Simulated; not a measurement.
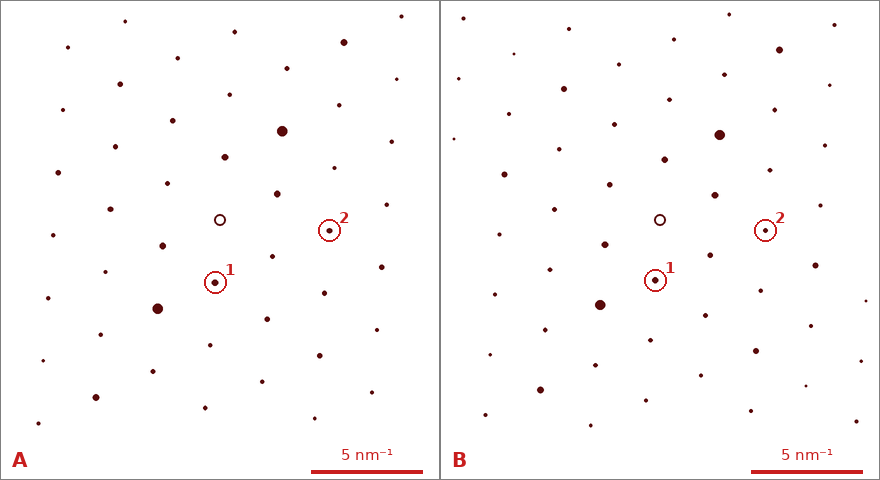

Kinematic electron diffraction patterns (200 kV, B = 0.5 Å², same scale) along [011] of the run's own cell, for the start and the end of one relaxation of NaTa4As3 with DFT, PAW plane waves, pbesol. k mesh 5×5×5. The start is a generated model structure, and the relaxation ends in the nearest stationary point of its symmetry, not necessarily the ground state. Spot 1 is -1 -1 1 and spot 2 is 1 -1 1 in both.

Start structure:

```
Na Ta As
1.0
     2.12468    3.68006    0.00000
    -2.12468    3.68006    0.00000
     0.00000   -2.45337   11.16342
Na Ta As
1 4 3
Cartesian
  0.0000 2.4534 5.5817
  0.0000 0.0000 3.0831
  0.0000 4.9067 8.0803
  0.0000 0.0000 10.0672
  0.0000 4.9067 1.0962
  0.0000 0.0000 7.5685
  0.0000 4.9067 3.5950
  0.0000 0.0000 0.0000
```

Question: Which pattern belongs to the start structure, and which to the relaxed one?

Answer: B is the start: its cell gives d(1) = 3.658 Å, d(2) = 2.087 Å and an angle of 88.8°. A is the relaxed structure, with d(1) = 3.514 Å (-4.0 %), d(2) = 2.007 Å (-3.8 %) and 89.0°.

Question: What did the relaxation do to the structure and the energy?

Answer: The volume changed by -6.0 % to 20.51 Å³ an atom; with the mean shift removed, the atoms moved by up to 0.45 Å relative to the cell; the space group stayed R-3m (No. 166); the free energy fell by 280 meV an atom. Relaxed cell: a = 4.079 Å, b = 4.079 Å, c = 11.628 Å, α = 100.10°, β = 100.10°, γ = 60.00°.

Cost: the run behind this (8 atoms in its input) needed 66 s (wall time) on 2 threads of Arm Neoverse V1. Launch command: `dft run input.yaml --threads 2 --pin off --max-ram 3584MiB --backend cpu --events-out ev --progress --plain --runs-dir out`. The host was shared with other jobs. The program was a development build.
